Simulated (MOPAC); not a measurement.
# A workflow on C2H9NSi (SMILES CC(N)[SiH3]), part 2 of 2

MOPAC 23.2.5. The steps go on from the part before.

## 5. Base: a transition-state search at PM6 (run 4)

c2h9nsi.mop

```
gnorm=0.1 cycles=150 ts pm6 aux(precision=9) threads=1


C     -0.246998 +1     1.341659 +1    -0.971729 +1
C     -0.067458 +1     0.486588 +1     0.177533 +1
N      0.450700 +1     1.132354 +1     1.377068 +1
Si    -0.241475 +1    -1.320771 +1    -0.052153 +1
H     -0.539167 +1     0.914332 +1    -1.939175 +1
H     -1.471934 +1     1.905777 +1    -0.516096 +1
H      0.412692 +1     2.202831 +1    -1.115370 +1
H     -1.546186 +1     1.337855 +1     0.210474 +1
H      1.111850 +1     1.864287 +1     1.122578 +1
H      0.970255 +1     0.461833 +1     1.940542 +1
H     -1.421238 +1    -1.684866 +1    -0.878750 +1
H     -0.333888 +1    -2.046396 +1     1.235355 +1
H      0.964526 +1    -1.769454 +1    -0.779788 +1
```

Started as:

```sh
$ mopac c2h9nsi.mop
```

c2h9nsi.out (excerpt; [...] marks lines left out):

```text
MOPAC v23.2.5
PM6 CALCULATION RESULTS
[...]
 *  GNORM      - EXIT WHEN GRADIENT NORM DROPS BELOW 0.100
[...]
           Empirical Formula: C2 H9 N Si  =    13 atoms
      MOLECULAR POINT GROUP   :   C1
[...]
 CYCLE:     1 TIME:   0.152 TIME LEFT:  2.00D  GRAD.:   205.645 HEAT:  78.38222
[...]
 CYCLE:   113 TIME:   0.004 TIME LEFT:  2.00D  GRAD.:     0.098 HEAT:  73.44464
[...]
     SCF FIELD WAS ACHIEVED
[...]
          FINAL HEAT OF FORMATION =         73.44464 KCAL/MOL =     307.29236 KJ/MOL
          COSMO AREA              =        128.70 SQUARE ANGSTROMS
          COSMO VOLUME            =        119.89 CUBIC ANGSTROMS
          GRADIENT NORM           =          0.09828          =       0.02726 PER ATOM
          IONIZATION POTENTIAL    =          7.549576 EV
          HOMO LUMO ENERGIES (EV) =         -7.550  0.726
          NO. OF FILLED LEVELS    =         13
          MOLECULAR WEIGHT        =         75.1853         POINT GROUP:  C1
[...]
                             CARTESIAN COORDINATES
   1    C       -0.433625230     1.407575305    -0.922769737
   2    C       -0.051088163     0.452104434     0.168467214
   3    N        0.569441759     1.187482764     1.270974994
   4   Si       -0.149723894    -1.326938601    -0.056325176
   5    H       -0.699697318     0.964934749    -1.890135393
[...]
              NET ATOMIC CHARGES AND DIPOLE CONTRIBUTIONS
  ATOM NO.   TYPE          CHARGE      No. of ELECS.   s-Pop       p-Pop       d-Pop
    1          C          -0.065217        4.0652     1.10221     2.96301
    2          C          -0.713172        4.7132     1.09075     3.62242
    3          N          -0.449838        5.4498     1.59671     3.85313
    4         Si           0.031157        3.9688     1.20542     2.07479     0.68863
    5          H           0.154452        0.8455     0.84555
    6          H           0.046013        0.9540     0.95399
    7          H           0.166632        0.8334     0.83337
    8          H           0.445654        0.5543     0.55435
    9          H           0.190035        0.8100     0.80997
   10          H           0.198386        0.8016     0.80161
   11          H          -0.009308        1.0093     1.00931
   12          H           0.002448        0.9976     0.99755
[...]
 * JOB ENDED NORMALLY *
[...]
```

Run time: 0.91 s. Hardware: 1 thread of Arm Neoverse N1, shared host.

Steps, from the record of the run:

```csv
step,energy from the first frame kept (eV),largest force (eV/Å)
0,0.0000,5.0982
5,-0.0546,0.5011
10,-0.1245,0.9791
15,-0.1674,0.5018
20,-0.2012,0.2569
25,-0.2076,0.0984
30,-0.2077,0.0284
35,-0.2080,0.0187
40,-0.2082,0.0191
45,-0.2096,0.0384
50,-0.2105,0.0210
55,-0.2110,0.0359
60,-0.2121,0.0688
65,-0.2125,0.0145
70,-0.2129,0.0509
75,-0.2134,0.0285
80,-0.2138,0.0149
85,-0.2139,0.0105
90,-0.2140,0.0067
95,-0.2140,0.0100
100,-0.2141,0.0033
105,-0.2139,0.1218
110,-0.2141,0.0111
112,-0.2141,0.0028
```

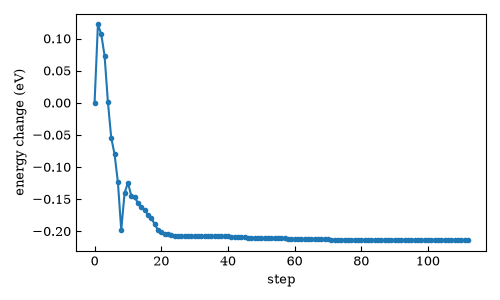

Energy along the run.

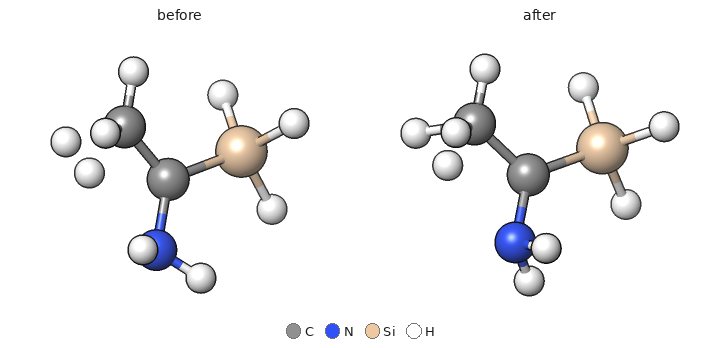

Before and after, at one scale.

After the run. Bond lengths: C1–C2 1.500 Å, C2–N3 1.463 Å, C2–Si4 1.796 Å, C1–H5 1.097 Å, C1–H7 1.101 Å, N3–H9 1.019 Å, N3–H10 1.018 Å, Si4–H11 1.485 Å, Si4–H12 1.484 Å, Si4–H13 1.482 Å. Some angles: C1–C2–N3 109.6°, C1–C2–Si4 121.7°, N3–C2–Si4 128.0°, C2–C1–H5 116.5°, C2–C1–H7 114.2°, C2–N3–H9 109.8°, C2–N3–H10 109.8°, C2–Si4–H11 109.2°, C2–Si4–H12 111.0°, C2–Si4–H13 116.1°. A long bond or contact: H6–H8 0.978 Å.

## 6. Base: vibrational wavenumbers at PM6 (run 5)

input.mop

```
PM6 THERMO FORCE AUX(PRECISION=6) THREADS=1


C -0.433625 1 1.407575 1 -0.922770 1
C -0.051088 1 0.452104 1 0.168467 1
N 0.569442 1 1.187483 1 1.270975 1
Si -0.149724 1 -1.326939 1 -0.056325 1
H -0.699697 1 0.964935 1 -1.890135 1
H -1.556902 1 2.036676 1 -0.612011 1
H 0.243295 1 2.269955 1 -1.025075 1
H -1.460008 1 1.388028 1 0.112822 1
H 1.584580 1 1.135523 1 1.193248 1
H 0.336976 1 0.743050 1 2.156701 1
H -1.264845 1 -1.641199 1 -0.985976 1
H -0.429728 1 -2.011079 1 1.230334 1
H 1.053997 1 -1.981154 1 -0.620331 1
```

Started as:

```sh
$ mopac input.mop
```

input.out:

```text
MOPAC v23.2.5
PM6 CALCULATION RESULTS
[...]
           Empirical Formula: C2 H9 N Si  =    13 atoms
      MOLECULAR POINT GROUP   :   C1
[...]
 DIPOLE           X         Y         Z       TOTAL
 POINT-CHG.    -4.060     0.154     2.142     4.593
 HYBRID         0.001     0.745    -0.099     0.751
 SUM           -4.059     0.899     2.043     4.632
          GRADIENT NORM =   0.16653
[...]
         ENERGY IS NOT MEANINGFULL. ZERO POINT ENERGY PRINTED
[...]
 FREQUENCY         -2640.31         C  1 -- H  8         -97.5% (-66.6%)      0.8%
[...]
 FREQUENCY            61.60         Si 4 -- H 13         +27.4% (629.5%)      0.0%
[...]
 FREQUENCY          2704.56         C  1 -- H  5         +58.4% ( 75.6%)     97.5%
[...]
 FREQUENCY          2791.32         N  3 -- H  9         +59.4% ( 78.8%)     97.9%
[...]
 FREQUENCY          2843.39         N  3 -- H 10         +60.4% ( 76.3%)     98.8%
[...]
 FREQUENCY          2976.54         C  1 -- H  6         +73.7% ( 66.2%)     59.7%
[...]
   TEMP. (K)   PARTITION FUNCTION   H.O.F.    ENTHALPY  HEAT CAPACITY ENTROPY
                                   KCAL/MOL   CAL/MOLE    CAL/K/MOL  CAL/K/MOL
 298.00  VIB.     0.2532D+02                  2493.7716    18.0598    14.7898
         ROT.     0.9194D+05                   888.2803     2.9808    25.6923
         INT.     0.2327D+07                  3382.0519    21.0406    40.4821
         TRA.     0.6303D+27                  1480.4672     4.9680    38.8656
         TOT.                       73.445    4862.5191    26.0086    79.3477
 200.00  VIB.     0.6616D+01                  1046.9069    11.4919     8.9894
         ROT.     0.5055D+05                   596.1613     2.9808    24.5036
[...]
           FORCE CONSTANT IN CARTESIAN COORDINATES (Millidynes/A)
    ATOM   CHEMICAL       X               Y               Z
   NUMBER   SYMBOL  FORCE CONSTANT  FORCE CONSTANT  FORCE CONSTANT
      1       C        3.473012        6.400385        2.890736
      2       C        6.713531        8.172726        0.805459
      3       N        5.565746        6.354576        5.660340
      4      Si        5.160621        5.735208        4.427360
      5       H        1.397067        3.130589        0.695369
      6       H        2.953242        0.352044        0.422870
      7       H        1.299202        2.522533        1.368691
      8       H       -0.994961        0.191858        1.582556
      9       H        0.821601        1.189165        3.926355
     10       H        3.224792        0.909685        1.810080
[...]
 * JOB ENDED NORMALLY *
[...]
```

Wall time 0.46 s (1 thread of Arm Neoverse N1, shared host).

## 7. Base: the intrinsic reaction coordinate at PM6 (path step 0.1 angstrom) (run 6)

calc.mop

```
PM6 CYCLES=60 X-PRIORITY=0.1 IRC=1* AUX(PRECISION=6) T=10M THREADS=1
irc of C2H9NSi

C -0.433625 1 1.407575 1 -0.922770 1
C -0.051088 1 0.452104 1 0.168467 1
N 0.569442 1 1.187483 1 1.270975 1
Si -0.149724 1 -1.326939 1 -0.056325 1
H -0.699697 1 0.964935 1 -1.890135 1
H -1.556902 1 2.036676 1 -0.612011 1
H 0.243295 1 2.269955 1 -1.025075 1
H -1.460008 1 1.388028 1 0.112822 1
H 1.584580 1 1.135523 1 1.193248 1
H 0.336976 1 0.743050 1 2.156701 1
H -1.264845 1 -1.641199 1 -0.985976 1
H -0.429728 1 -2.011079 1 1.230334 1
H 1.053997 1 -1.981154 1 -0.620331 1
```

Started as:

```sh
$ mopac calc.mop
```

calc.out:

```text
MOPAC v23.2.5
PM6 CALCULATION RESULTS
[...]
          CARTESIAN COORDINATES
    NO.       ATOM           X           Y           Z
     1         C         -0.4336      1.4076     -0.9228
     2         C         -0.0511      0.4521      0.1685
     3         N          0.5694      1.1875      1.2710
     4        Si         -0.1497     -1.3269     -0.0563
     5         H         -0.6997      0.9649     -1.8901
     6         H         -1.5569      2.0367     -0.6120
     7         H          0.2433      2.2700     -1.0251
     8         H         -1.4600      1.3880      0.1128
     9         H          1.5846      1.1355      1.1932
    10         H          0.3370      0.7431      2.1567
    11         H         -1.2648     -1.6412     -0.9860
[...]
           Empirical Formula: C2 H9 N Si  =    13 atoms
      MOLECULAR POINT GROUP   :   C1
[...]
 DIPOLE           X         Y         Z       TOTAL
 POINT-CHG.    -4.060     0.154     2.143     4.593
 HYBRID         0.001     0.745    -0.099     0.751
 SUM           -4.059     0.899     2.044     4.633
          GRADIENT NORM =   0.62040
[...]
     POINT   POTENTIAL  +  ENERGY LOST   =   TOTAL      ERROR    REF%   MOVEMENT
       1      73.44464      0.00000         73.44464   0.00000     1   %  0.0000
[...]
     POINT   POTENTIAL  +  ENERGY LOST   =   TOTAL      ERROR    REF%   MOVEMENT
       1      73.44473      0.00000         73.44473   0.00000     1   %  0.0000
[...]
 * JOB ENDED NORMALLY *
[...]
```

Wall time 6.9 s (1 thread of Arm Neoverse N1, shared host).

Step by step:

```csv
step,energy from the first frame kept (eV)
0,0.0000
5,0.0097
10,0.0190
15,0.0309
20,0.0513
25,0.0860
30,0.1411
35,0.2286
40,0.4133
45,0.8875
50,1.7652
55,2.7915
60,3.1840
65,2.2124
70,1.2719
75,0.6157
80,0.2139
85,-0.0153
90,-0.1359
95,-0.2024
100,-0.2467
105,-0.2892
110,-0.3351
115,-0.3822
118,-0.4070
```

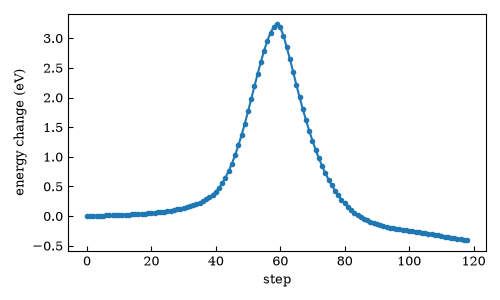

Energy along the run.

## 8. Outcome

What follows sums up all 2 parts.

| quantity | value |
| --- | --- |
| run 1, PM6: dipole moment | 1.58 D |
| run 1, PM6: HOMO energy | -8.70 eV |
| run 1, PM6: LUMO energy | 0.30 eV |
| run 1, PM6: HOMO–LUMO gap | 9.00 eV |
| run 1, PM6: heat of formation | -1.8 kcal/mol |
| base, run 2: dipole moment | 1.37 D |
| base, run 2: HOMO energy | -8.72 eV |
| base, run 2: LUMO energy | 0.32 eV |
| base, run 2: HOMO–LUMO gap | 9.04 eV |
| base, run 2: heat of formation | -11.9 kcal/mol |
| run 3, PM6: dipole moment | 2.72 D |
| run 3, PM6: HOMO energy | -7.15 eV |
| run 3, PM6: LUMO energy | 0.06 eV |
| run 3, PM6: HOMO–LUMO gap | 7.21 eV |
| run 3, PM6: heat of formation | 77.8 kcal/mol |
| base, run 4: dipole moment | 4.63 D |
| base, run 4: HOMO energy | -7.55 eV |
| base, run 4: LUMO energy | 0.73 eV |
| base, run 4: HOMO–LUMO gap | 8.28 eV |
| base, run 4: heat of formation | 73.4 kcal/mol |
| base, run 5: heat of formation | 73.4 kcal/mol |
| base, run 5: lowest harmonic wavenumber | 2640i cm⁻¹ (imaginary) |
| base, run 5: highest harmonic wavenumber | 2977 cm⁻¹ |
| base, run 6: heat of formation | 73.4 kcal/mol |

What this shows: The optimisation (run 1, PM6) took 41 steps and changed the energy by -0.108 eV. The optimisation (base, run 2) took 97 steps and changed the energy by -6.540 eV. Bonds broke or formed on the way. 1 mode is imaginary (lowest 2640i cm⁻¹): a first-order saddle point.
